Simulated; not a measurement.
# Be2Al5: what a guessed cell relaxes into, part 2 of 4

Where does this trial cell of Be2Al5 go when cell and atoms are let free?

DFT PBE, scalar-relativistic, plane waves, PAW. Earlier steps stand in the parts before.

## Step 3: Rough relaxation on the coarse mesh

File input.yaml:

```yaml
crystal:
  lattice:
    - [4.63838915, 0.0, 0.0]
    - [0.0, 4.63838915, 0.0]
    - [0.0, 0.0, 4.88375827]
  atoms:
    - { symbol: Be, position: [0.5, 0.0, 0.0] }
    - { symbol: Be, position: [0.0, 0.5, 0.0] }
    - { symbol: Al, position: [0.78107141, 0.78107141, 0.5] }
    - { symbol: Al, position: [0.21892859, 0.21892859, 0.5] }
    - { symbol: Al, position: [0.21892859, 0.78107141, 0.5] }
    - { symbol: Al, position: [0.78107141, 0.21892859, 0.5] }
    - { symbol: Al, position: [0.5, 0.5, 0.5] }
basis:
  ecutwfc: 420
kpoints:
  mp_grid: { grid: [4, 4, 4] }
hamiltonian:
  xc: pbe
scf:
  occupations: { method: gaussian, width: 0.1 }
  lower_state_search: "off"
output:
  forces: true
  stress: true
  eigenvalues: true
relax:
  adjacent_minimum: "off"
  f_tol: 0.04
  max_steps: 70
  cell: { stress_tol: 0.4 }
```

Launch:

```bash
$ dft run input.yaml --threads 1 --pin off --max-ram 2048MiB --backend cpu --events-out ev --progress --plain --runs-dir out
```

The log of the run:

```text
Warning: RAYON_NUM_THREADS=1 ignored (pool sized by the plan → 1); use --threads N
Engine: dft, aarch64-unknown-linux-gnu
Pseudopotentials: kind: paw
Pseudopotential: Be, paw, valence charge 2, recommended cutoff 420 eV (normal), Be.paw
Pseudopotential: Al, paw, valence charge 3, recommended cutoff 420 eV (normal), Al.paw
Functional definition: PBE
  parameter kappa = 0.804
  parameter beta = 0.06672455060314922
  exchange = pbe_x(kappa = kappa, mu = beta*pi^2/3)
  correlation = pbe_c(beta = beta)
Crystal: 7 atoms, lattice volume = 105.072 Å³
Basis set: ecut = 420 eV, 2049 PW (Γ), exchange–correlation on 64×64×72 points (8 copies of the dense FFT grid, shifted against one another)
Bands: 17, of which v1, the nominal top of the filled ones, is band 10 counted from 1 (9 counted from 0)
Symmetry: 16 space group operations
Space group: P4/mmm (ITA 123), of the structure as read, at distance tolerance 4.7e-5 Å
k-points: 18 of 64
Non-local potential: Be, projectors of the file, l = 0: 2, l = 1: 2, l = 2: 1
Non-local potential: Al, projectors of the file, l = 0: 2, l = 1: 2, l = 2: 1
PAW form: soft (Blöchl's): semilocal exchange-correlation on the pseudo side does not see the compensation charge
PAW one-centre angular grid: Be, 110 points (default); XC on 64 Gauss nodes
PAW one-centre angular grid: Al, 110 points (default); XC on 64 Gauss nodes
Initial density: superposition of atomic densities (neutral atoms: chi_scale 0, normalization atom), corrected by the library's trained network
Initial wavefunctions: pseudopotential atomic-orbital guess
Functional: x = pbe(κ = 0.804, μ = 0.2195149727645171), c = pbe(β = 0.06672455060314922)
SCF iter   1: F=—  HF=-2847.822674 eV  |F-HF|=—  |Δ(HF+E_count)|=         —  Δρ=6.14e-3  dr2=9.73e-2  ethr=1.77e-3  ⟨swp⟩=8.9  Hψ=2514  notcnv=0
preconditioner: auto → Resta (q_TF=auto, 2.052 Å⁻¹)  ε∞=6.1  [insulator: Δε(μ)=0.141 eV  Ē_g=7.021 eV  σ=0.100 eV  W_gap=0.67  n_scr=18 (ndim 8)  ℏωp=15.8 eV  f_vac=0.000  D(μ)=2.84/eV (n_scr^D=18)  ε∞_Penn≈6.1]
SCF iter   2: F=—  HF=-2847.805079 eV  |F-HF|=—  |Δ(HF+E_count)|=   1.76e-2  Δρ=2.44e-3  dr2=5.47e-3  ethr=5.12e-4  ⟨swp⟩=1.0  Hψ=450  notcnv=0  defer=2
preconditioner: auto → Kerker (q_TF=auto, 2.052 Å⁻¹)  [metal: Δε(μ)=0.074 eV  Ē_g=7.042 eV  σ=0.100 eV  W_gap=0.40  n_scr=18 (ndim 8)  ℏωp=15.8 eV  f_vac=0.000  D(μ)=4.03/eV (n_scr^D=28)]
SCF iter   3: F=—  HF=-2847.804872 eV  |F-HF|=—  |Δ(HF+E_count)|=   2.07e-4  Δρ=1.06e-3  dr2=8.45e-4  ethr=2.88e-5  ⟨swp⟩=2.3  Hψ=417  notcnv=0  defer=2
SCF iter   4: F=—  HF=-2847.804902 eV  |F-HF|=—  |Δ(HF+E_count)|=   3.07e-5  Δρ=1.33e-4  dr2=3.09e-5  ethr=4.45e-6  ⟨swp⟩=2.3  Hψ=449  notcnv=0  defer=2
SCF iter   5: F=—  HF=-2847.804580 eV  |F-HF|=—  |Δ(HF+E_count)|=   3.23e-4  Δρ=4.41e-5  dr2=6.83e-6  ethr=1.63e-7  ⟨swp⟩=2.5  Hψ=445  notcnv=0  defer=2
SCF iter   6: F=—  HF=-2847.804579 eV  |F-HF|=—  |Δ(HF+E_count)|=   9.80e-7  Δρ=7.28e-6  dr2=1.02e-7  ethr=3.60e-8  ⟨swp⟩=2.1  Hψ=377  notcnv=0  defer=2
SCF iter   7: F=-2847.804579 eV  HF=-2847.804579 eV  |F-HF|=1.74e-10  |Δ(HF+E_count)|=   1.34e-8  Δρ=1.81e-6  dr2=6.50e-9  ethr=5.26e-10  ⟨swp⟩=9.5  Hψ=1454  notcnv=0
SCF 1 converged in 7 iterations: F = -2847.804579 eV  dr2 = 6.50e-9
relax step   1: F+E_penalty+E_count = -2847.80457876 eV  Δ(F+E_penalty+E_count) = +0.000e0 eV  max|allowed force component| = 1.876e0 eV/Å  Δτ_max = 0.0000 Å  P = +71.921 GPa  Ω = 105.072 Å³  (7 SCF iters, dr2 threshold 1.00e-7 eV, accepted)
Crystal: 7 atoms, lattice volume = 114.465 Å³
Basis set: ecut = 420 eV, 2237 PW (Γ), exchange–correlation on 64×64×72 points (8 copies of the dense FFT grid, shifted against one another)
Initial density: handed on by an earlier stage of this run
Initial wavefunctions: those handed on with the density
iter 1 solved again at ethr=1.45e-3 eV; its pass at ethr=3.10e-3 eV (dr2=2.76e-1 eV) is discarded
SCF iter   1: F=—  HF=-2854.529781 eV  |F-HF|=—  |Δ(HF+E_count)|=         —  Δρ=1.03e-2  dr2=2.68e-1  ethr=1.45e-3  ⟨swp⟩=1.0  Hψ=2323  notcnv=0
preconditioner: auto → Kerker (q_TF=auto, 2.023 Å⁻¹)  [metal: Δε(μ)=0.020 eV  Ē_g=6.660 eV  σ=0.100 eV  W_gap=0.11  n_scr=18 (ndim 8)  ℏωp=15.1 eV  f_vac=0.000  D(μ)=4.05/eV (n_scr^D=26)]
SCF iter   2: F=—  HF=-2854.454713 eV  |F-HF|=—  |Δ(HF+E_count)|=   7.51e-2  Δρ=5.22e-3  dr2=5.70e-2  ethr=1.41e-3  ⟨swp⟩=1.8  Hψ=351  notcnv=0
SCF iter   3: F=—  HF=-2854.436589 eV  |F-HF|=—  |Δ(HF+E_count)|=   1.81e-2  Δρ=1.07e-3  dr2=1.70e-3  ethr=3.00e-4  ⟨swp⟩=2.4  Hψ=455  notcnv=0  defer=2
SCF iter   4: F=—  HF=-2854.436062 eV  |F-HF|=—  |Δ(HF+E_count)|=   5.27e-4  Δρ=1.70e-4  dr2=7.35e-5  ethr=8.94e-6  ⟨swp⟩=2.2  Hψ=510  notcnv=0  defer=2
SCF iter   5: F=—  HF=-2854.436673 eV  |F-HF|=—  |Δ(HF+E_count)|=   6.11e-4  Δρ=6.20e-5  dr2=8.48e-6  ethr=3.87e-7  ⟨swp⟩=2.2  Hψ=435  notcnv=0  defer=2
SCF iter   6: F=—  HF=-2854.436675 eV  |F-HF|=—  |Δ(HF+E_count)|=   1.44e-6  Δρ=1.62e-5  dr2=7.35e-7  ethr=4.46e-8  ⟨swp⟩=2.6  Hψ=427  notcnv=0  defer=2
SCF iter   7: F=-2854.436675 eV  HF=-2854.436675 eV  |F-HF|=5.88e-10  |Δ(HF+E_count)|=   2.01e-7  Δρ=3.58e-6  dr2=2.56e-8  ethr=3.68e-9  ⟨swp⟩=7.2  Hψ=1557  notcnv=0
SCF 2 converged in 7 iterations: F = -2854.436675 eV  dr2 = 2.56e-8
relax step   2: F+E_penalty+E_count = -2854.43667501 eV  Δ(F+E_penalty+E_count) = -6.632e0 eV  max|allowed force component| = 1.123e0 eV/Å  Δτ_max = 0.0101 Å  P = +47.721 GPa  Ω = 114.465 Å³  energy of the carried Pulay correction = -2.875e-3 eV  (7 SCF iters, dr2 threshold 7.00e-7 eV, accepted)
Crystal: 7 atoms, lattice volume = 122.438 Å³
Basis set: ecut = 420 eV, 2391 PW (Γ), exchange–correlation on 64×64×72 points (8 copies of the dense FFT grid, shifted against one another)
iter 1 solved again at ethr=1.93e-3 eV; its pass at ethr=3.10e-3 eV (dr2=3.67e-1 eV) is discarded
SCF iter   1: F=—  HF=-2859.406000 eV  |F-HF|=—  |Δ(HF+E_count)|=         —  Δρ=9.88e-3  dr2=3.56e-1  ethr=1.93e-3  ⟨swp⟩=1.1  Hψ=2308  notcnv=0
preconditioner: auto → Kerker (q_TF=auto, 2.000 Å⁻¹)  [metal: Δε(μ)=0.079 eV  Ē_g=6.426 eV  σ=0.100 eV  W_gap=0.41  n_scr=18 (ndim 8)  ℏωp=14.6 eV  f_vac=0.000  D(μ)=2.13/eV (n_scr^D=10)]
SCF iter   2: F=—  HF=-2859.313872 eV  |F-HF|=—  |Δ(HF+E_count)|=   9.21e-2  Δρ=4.79e-3  dr2=8.06e-2  ethr=1.87e-3  ⟨swp⟩=1.6  Hψ=331  notcnv=0
SCF iter   3: F=—  HF=-2859.291462 eV  |F-HF|=—  |Δ(HF+E_count)|=   2.24e-2  Δρ=9.05e-4  dr2=1.46e-3  ethr=4.24e-4  ⟨swp⟩=2.2  Hψ=503  notcnv=0  defer=3
SCF iter   4: F=—  HF=-2859.291232 eV  |F-HF|=—  |Δ(HF+E_count)|=   2.30e-4  Δρ=2.18e-4  dr2=2.18e-4  ethr=7.69e-6  ⟨swp⟩=2.6  Hψ=565  notcnv=0  defer=3
SCF iter   5: F=—  HF=-2859.292658 eV  |F-HF|=—  |Δ(HF+E_count)|=   1.43e-3  Δρ=8.19e-5  dr2=1.67e-5  ethr=1.15e-6  ⟨swp⟩=2.2  Hψ=406  notcnv=0  defer=3
SCF iter   6: F=—  HF=-2859.292662 eV  |F-HF|=—  |Δ(HF+E_count)|=   4.18e-6  Δρ=2.28e-5  dr2=1.19e-6  ethr=8.81e-8  ⟨swp⟩=2.6  Hψ=423  notcnv=0  defer=3
SCF iter   7: F=-2859.292663 eV  HF=-2859.292663 eV  |F-HF|=1.45e-8  |Δ(HF+E_count)|=   5.61e-7  Δρ=4.21e-6  dr2=3.49e-8  ethr=3.68e-9  ⟨swp⟩=7.8  Hψ=1597  notcnv=0
SCF 3 converged in 7 iterations: F = -2859.292663 eV  dr2 = 3.49e-8
relax step   3: F+E_penalty+E_count = -2859.29266259 eV  Δ(F+E_penalty+E_count) = -4.856e0 eV  max|allowed force component| = 4.229e-1 eV/Å  Δτ_max = 0.0129 Å  P = +30.191 GPa  Ω = 122.438 Å³  energy of the carried Pulay correction = -5.131e-3 eV  (7 SCF iters, dr2 threshold 7.00e-7 eV, accepted)
[... from here on, the SCF cycles and remarks between the steps are left out ...]
relax step   4: F+E_penalty+E_count = -2862.71852875 eV  Δ(F+E_penalty+E_count) = -3.426e0 eV  max|allowed force component| = 1.688e-1 eV/Å  Δτ_max = 0.0079 Å  P = +17.399 GPa  Ω = 129.157 Å³  energy of the carried Pulay correction = -6.914e-3 eV  (6 SCF iters, dr2 threshold 7.00e-7 eV, accepted)
relax step   5: F+E_penalty+E_count = -2865.10711757 eV  Δ(F+E_penalty+E_count) = -2.389e0 eV  max|allowed force component| = 1.210e-1 eV/Å  Δτ_max = 0.0057 Å  P = +9.438 GPa  Ω = 132.175 Å³  energy of the carried Pulay correction = -7.682e-3 eV  (6 SCF iters, dr2 threshold 7.00e-7 eV, accepted)
relax step   6: F+E_penalty+E_count = -2866.46818991 eV  Δ(F+E_penalty+E_count) = -1.361e0 eV  max|allowed force component| = 2.245e-2 eV/Å  Δτ_max = 0.0057 Å  P = +4.732 GPa  Ω = 132.099 Å³  energy of the carried Pulay correction = -7.663e-3 eV  (6 SCF iters, dr2 threshold 7.00e-7 eV, accepted)
relax step   7: F+E_penalty+E_count = -2867.39367565 eV  Δ(F+E_penalty+E_count) = -9.255e-1 eV  max|allowed force component| = 6.716e-2 eV/Å  Δτ_max = 0.0029 Å  P = +2.494 GPa  Ω = 129.414 Å³  energy of the carried Pulay correction = -6.980e-3 eV  (5 SCF iters, dr2 threshold 7.00e-7 eV, accepted)
relax step   8: F+E_penalty+E_count = -2868.14073305 eV  Δ(F+E_penalty+E_count) = -7.471e-1 eV  max|allowed force component| = 3.731e-2 eV/Å  Δτ_max = 0.0049 Å  P = +1.181 GPa  Ω = 125.072 Å³  energy of the carried Pulay correction = -5.842e-3 eV  (5 SCF iters, dr2 threshold 7.00e-7 eV, accepted)
relax step   9: F+E_penalty+E_count = -2868.76300245 eV  Δ(F+E_penalty+E_count) = -6.223e-1 eV  max|allowed force component| = 6.189e-2 eV/Å  Δτ_max = 0.0005 Å  P = +0.643 GPa  Ω = 119.701 Å³  energy of the carried Pulay correction = -4.375e-3 eV  (5 SCF iters, dr2 threshold 7.00e-7 eV, accepted)
relax step  10: F+E_penalty+E_count = -2869.16415763 eV  Δ(F+E_penalty+E_count) = -4.012e-1 eV  max|allowed force component| = 5.227e-2 eV/Å  Δτ_max = 0.0054 Å  P = +1.184 GPa  Ω = 113.597 Å³  energy of the carried Pulay correction = -2.620e-3 eV  (5 SCF iters, dr2 threshold 7.00e-7 eV, accepted)
relax step  11: F+E_penalty+E_count = -2869.48707218 eV  Δ(F+E_penalty+E_count) = -3.229e-1 eV  max|allowed force component| = 3.879e-2 eV/Å  Δτ_max = 0.0072 Å  P = +2.661 GPa  Ω = 107.919 Å³  energy of the carried Pulay correction = -8.983e-4 eV  (7 SCF iters, dr2 threshold 7.00e-7 eV, accepted)
relax step  12: F+E_penalty+E_count = -2869.82010701 eV  Δ(F+E_penalty+E_count) = -3.330e-1 eV  max|allowed force component| = 5.034e-2 eV/Å  Δτ_max = 0.0073 Å  P = +3.673 GPa  Ω = 104.596 Å³  energy of the carried Pulay correction = +1.528e-4 eV  (5 SCF iters, dr2 threshold 7.00e-7 eV, accepted)
relax step  13: F+E_penalty+E_count = -2869.66198344 eV  Δ(F+E_penalty+E_count) = +1.581e-1 eV  max|allowed force component| = 1.957e-2 eV/Å  Δτ_max = 0.0075 Å  P = +8.922 GPa  Ω = 100.582 Å³  energy of the carried Pulay correction = +1.467e-3 eV  (5 SCF iters, dr2 threshold 7.00e-7 eV, rejected (line search))
relax step  14: F+E_penalty+E_count = -2870.00967581 eV  Δ(F+E_penalty+E_count) = -1.896e-1 eV  max|allowed force component| = 1.026e-2 eV/Å  Δτ_max = 0.0063 Å  P = +1.486 GPa  Ω = 107.112 Å³  energy of the carried Pulay correction = -6.458e-4 eV  (9 SCF iters, accepted)
relax step  15: F+E_penalty+E_count = -2870.04701095 eV  Δ(F+E_penalty+E_count) = -3.734e-2 eV  max|allowed force component| = 5.989e-2 eV/Å  Δτ_max = 0.0077 Å  P = +1.751 GPa  Ω = 107.164 Å³  energy of the carried Pulay correction = -6.623e-4 eV  (5 SCF iters, dr2 threshold 7.00e-7 eV, accepted)
relax step  16: F+E_penalty+E_count = -2870.08423076 eV  Δ(F+E_penalty+E_count) = -3.722e-2 eV  max|allowed force component| = 3.716e-3 eV/Å  Δτ_max = 0.0072 Å  P = +0.066 GPa  Ω = 109.063 Å³  energy of the carried Pulay correction = -1.252e-3 eV  (6 SCF iters, dr2 threshold 7.00e-7 eV, accepted)
relax step  17: F+E_penalty+E_count = -2870.52974132 eV  Δ(F+E_penalty+E_count) = -4.455e-1 eV  max|allowed force component| = 1.604e-2 eV/Å  Δτ_max = 0.0000 Å  P = +1.571 GPa  Ω = 109.063 Å³  stress off target by 2.42e0 GPa  SCF on the basis re-selected at this cell (its energy is not comparable with the rows above)  (6 SCF iters)
relax step  18: F+E_penalty+E_count = -2870.54569345 eV  Δ(F+E_penalty+E_count) = -1.595e-2 eV  max|allowed force component| = 1.482e-3 eV/Å  Δτ_max = 0.0020 Å  P = +0.440 GPa  Ω = 110.828 Å³  energy of the carried Pulay correction = -6.042e-4 eV  (6 SCF iters, dr2 threshold 7.00e-7 eV, accepted)
relax step  19: F+E_penalty+E_count = -2870.54648505 eV  Δ(F+E_penalty+E_count) = -7.916e-4 eV  max|allowed force component| = 3.717e-3 eV/Å  Δτ_max = 0.0004 Å  P = -0.056 GPa  Ω = 111.610 Å³  energy of the carried Pulay correction = -8.886e-4 eV  (5 SCF iters, dr2 threshold 7.00e-7 eV, accepted)
iter 1 solved again at ethr=1.13e-6 eV; its pass at ethr=3.10e-3 eV (dr2=2.14e-4 eV) is discarded
SCF iter   1: F=—  HF=-2870.547508 eV  |F-HF|=—  |Δ(HF+E_count)|=         —  Δρ=2.04e-5  dr2=1.03e-7  ethr=1.13e-6  ⟨swp⟩=2.4  Hψ=2932  notcnv=0
eigensolver tolerance schedule: the retry pair's looser diagonalisation over-reported the residual by 2076.56 of it (diagonalisation noise at 3.11 of the residual, at the tolerance the schedule requests for it); recorded, not acted on — ethr = c·dr2/N_el stays at c = 1.0e-1
preconditioner: auto → none  [insulator: Δε(μ)=0.130 eV  Ē_g=6.728 eV  σ=0.100 eV  W_gap=0.63  n_scr=12 (ndim 8)  ℏωp=15.3 eV  f_vac=0.000  D(μ)=2.09/eV (n_scr^D=8)  ε∞_Penn≈6.2]
SCF iter   2: F=—  HF=-2870.547365 eV  |F-HF|=—  |Δ(HF+E_count)|=   1.43e-4  Δρ=1.03e-5  dr2=5.78e-8  ethr=5.43e-10  ⟨swp⟩=2.4  Hψ=517  notcnv=0
SCF iter   3: F=—  HF=-2870.547365 eV  |F-HF|=—  |Δ(HF+E_count)|=   6.86e-8  Δρ=6.81e-6  dr2=2.54e-8  ethr=3.04e-10  ⟨swp⟩=2.2  Hψ=404  notcnv=0
SCF iter   4: F=-2870.547365 eV  HF=-2870.547365 eV  |F-HF|=1.36e-8  |Δ(HF+E_count)|=   4.15e-8  Δρ=3.33e-6  dr2=3.38e-9  ethr=2.36e-11  ⟨swp⟩=4.1  Hψ=1205  notcnv=0
SCF 20 converged in 4 iterations: F = -2870.547365 eV  dr2 = 3.38e-9
relax step  20: F+E_penalty+E_count = -2870.54736543 eV  Δ(F+E_penalty+E_count) = -8.804e-4 eV  max|allowed force component| = 3.766e-3 eV/Å  Δτ_max = 0.0000 Å  P = -0.055 GPa  Ω = 111.610 Å³  stress off target by 1.14e-1 GPa  SCF on the basis re-selected at this cell (its energy is not comparable with the rows above)  (4 SCF iters)
basis re-selected at this cell: Δ(F+E_penalty+E_count) = -8.804e-4 eV, ΔP = +0.001 GPa vs the last step (what re-selecting the basis moved, of the pressure what is left beyond the Pulay correction that the steps carried, after the strain that the cell walked since its last selection, with what the two solves' SCF thresholds leave and, on support functions, any second-order correction that the steps lacked; it is no measure of the basis error at this ecutwfc). This SCF's stress stands 1.14e-1 GPa from its target on what of the cell is left free (relax.cell.stress_tol is 4.00e-1 GPa) and its largest allowed force component is 3.77e-3 eV/Å (relax.f_tol is 4.00e-2 eV/Å): within both
SCF converged after 4 iterations
Free energy (F): -2870.547365 eV
Harris-Foulkes:  -2870.547365 eV  (|F-HF|=1.36e-8)
Internal energy: -2870.536918 eV  (E = F + TS)
E sigma→0 (E₀):  -2870.542142 eV
Entropy (-TS):   -0.010447 eV (-1.492 meV/atom)
Fermi energy:    6.728859 eV
--- Per-component energies (eV) ---
  E_band       = 47.211365
  E_kinetic    = 144.195526
  E_local      = 37.017309  (includes V_loc(G=0)·N_el)
  E_nonlocal   = 63.215388
  E_hartree    = 2.155413
  E_xc         = -233.442574
  E_vxc        = -180.040851  (∫ρ·V_xc dr)
  E_paw        = -2456.106552  (= ΣΔE_a)
  E_vpaw       = -21.486745  (= ΣTr[D̂ρ^β])
  E_aug_tail   = -0.000011  (compensation charges beyond the density's cutoff)
  E_ewald      = -427.571417
  E_smearing   = -0.010447  (= −TS)
  E_closure    = -0.000000  (closes the sum)
  Σ components = -2870.547365   (vs F -2870.547365, Δ=0.00e0)
--- Forces (eV/Å), atoms counted from 1 ---
  atom   1  Be     0.00000000     0.00000000     0.00000000
  atom   2  Be    -0.00000000     0.00000000    -0.00000000
  atom   3  Al    -0.00376628    -0.00376628     0.00000000
  atom   4  Al     0.00376628     0.00376628    -0.00000000
  atom   5  Al     0.00376628    -0.00376628    -0.00000000
  atom   6  Al    -0.00376628     0.00376628     0.00000000
  atom   7  Al     0.00000000    -0.00000000     0.00000000
  max |Σ_I F_I| component: 1.30e-18 eV/Å
--- Stress (GPa, compression-positive) ---
       -0.025224       0.000000      -0.000000
        0.000000      -0.025224      -0.000000
       -0.000000      -0.000000      -0.113526
  P = ⅓ Tr σ = -0.0547 GPa (-0.547 kbar)
--- Band table (eV; the first three rows and the last of 18) ---
  k-point 0: bands = ["-3.7055", "-0.8581", "-0.8581", "-0.0987", "0.0529", "2.5492", "2.6183", "2.6183", "3.9097", "8.3940", "8.3940", "9.9849", "10.1385", "11.0323", "11.0323", "11.8916", "11.9165"]
  k-point 1: bands = ["-2.4024", "0.4721", "0.4721", "1.1563", "1.2118", "3.8466", "3.8922", "3.8922", "4.9330", "7.5446", "9.3607", "9.3607", "10.2546", "10.3921", "10.6622", "10.6622", "11.2705"]
  k-point 2: bands = ["1.1143", "1.7455", "3.5831", "3.9418", "3.9418", "4.8066", "4.8487", "4.8487", "5.2545", "5.9091", "6.7803", "7.3173", "7.5312", "7.5312", "7.8369", "7.8369", "8.7061"]
  k-point 17: bands = ["2.4676", "2.4676", "2.8231", "3.1478", "3.1984", "3.2267", "3.3595", "3.3595", "7.8185", "7.8300", "8.3496", "8.3496", "8.4506", "9.2859", "9.6486", "9.6937", "9.6937"]
--- Relaxed structure (18 steps of the walk, 17 accepted, 2 SCFs on fresh bases) ---
  F+E_penalty+E_count = -2870.54736543 eV   max|allowed force component| = 3.766e-3 eV/Å   (the final SCF, on the basis selected at the relaxed cell)
  cell:  # Å, volume = 111.6098 Å³
    - [6.541928169563285, -8.14041630262737e-33, 0.0]
    - [-1.7984640668595352e-32, 6.541928169563285, 0.0]
    - [0.0, 0.0, 2.607899125164096]
  atoms:
    - { symbol: Be, position: [0.5, -4.007064167286264e-20, 0.0] }
    - { symbol: Be, position: [7.179323299721228e-20, 0.5, 0.0] }
    - { symbol: Al, position: [0.7905002497016019, 0.7905002497016019, 0.5000000000000001] }
    - { symbol: Al, position: [0.20949975029839815, 0.20949975029839815, 0.5000000000000001] }
    - { symbol: Al, position: [0.20949975029839815, 0.7905002497016019, 0.5000000000000001] }
    - { symbol: Al, position: [0.7905002497016019, 0.20949975029839815, 0.5000000000000001] }
    - { symbol: Al, position: [0.5, 0.5, 0.5000000000000001] }
```

It took 51 s on 1 thread of Arm Neoverse V1, shared host; peak memory 0.34 GiB.

Step by step:

```
step  E - E(step 1) (eV/cell)  largest force component (eV/Å)  pressure (GPa)  volume (Å³)
   1                   0.0000                          1.8758           71.92       105.07
   2                  -6.6321                          1.1232           47.72       114.47
   3                 -11.4881                          0.4229           30.19       122.44
   4                 -14.9140                          0.1688           17.40       129.16
   5                 -17.3025                          0.1210            9.44       132.18
   6                 -18.6636                          0.0225            4.73       132.10
   7                 -19.5891                          0.0672            2.49       129.41
   8                 -20.3362                          0.0373            1.18       125.07
   9                 -20.9584                          0.0619            0.64       119.70
  10                 -21.3596                          0.0523            1.18       113.60
  11                 -21.6825                          0.0388            2.66       107.92
  12                 -22.0155                          0.0503            3.67       104.60
  13                 -21.8574                          0.0196            8.92       100.58
  14                 -22.2051                          0.0103            1.49       107.11
  15                 -22.2424                          0.0599            1.75       107.16
  16                 -22.2797                          0.0037            0.07       109.06
  17                 -22.7252                          0.0160            1.57       109.06
  18                 -22.7411                          0.0015            0.44       110.83
  19                 -22.7419                          0.0037           -0.06       111.61
  20                 -22.7428                          0.0038           -0.05       111.61
```

Step 1 is the start. Steps 17, 20 each repeat the geometry before them on a plane-wave basis chosen anew, so the energy can jump there without any move. Step 13 was tried and not accepted.

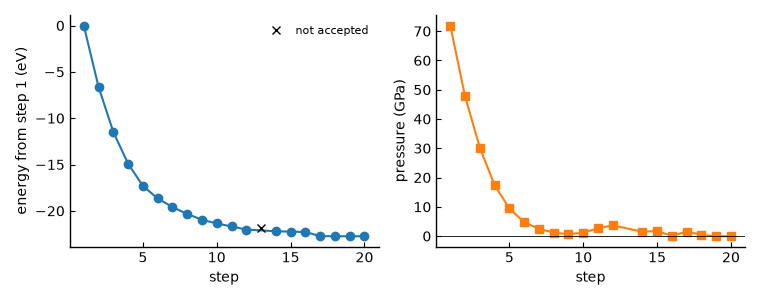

Energy and pressure along the relaxation.

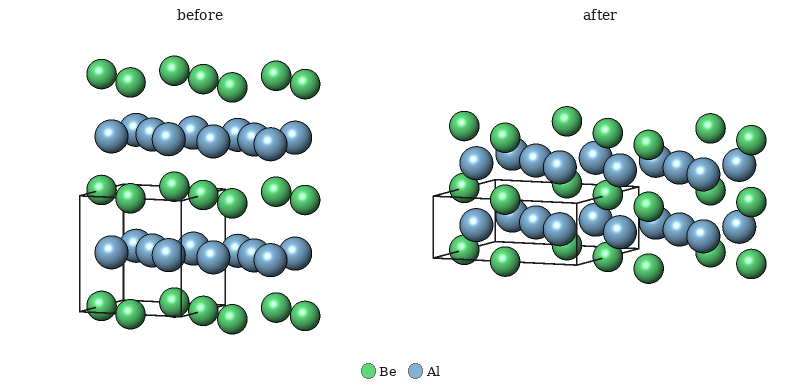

The structure before (left) and after (right) the relaxation, drawn at the same scale.

|  | before | after | change |
| --- | --- | --- | --- |
| a (Å) | 4.638 | 6.542 | +41.0 % |
| b (Å) | 4.638 | 6.542 | +41.0 % |
| c (Å) | 4.884 | 2.608 | -46.6 % |
| volume (Å³/atom) | 15.01 | 15.94 | +6.2 % |
| shortest distance (Å) | 1.844 | 2.608 | +41.4 % |
| space group (0.01 Å) | P4/mmm | P4/mmm | same |

The run keeps the 16 symmetry operations of the start, so it could not have lowered the symmetry.

(Part 2 of 4 ends here.)
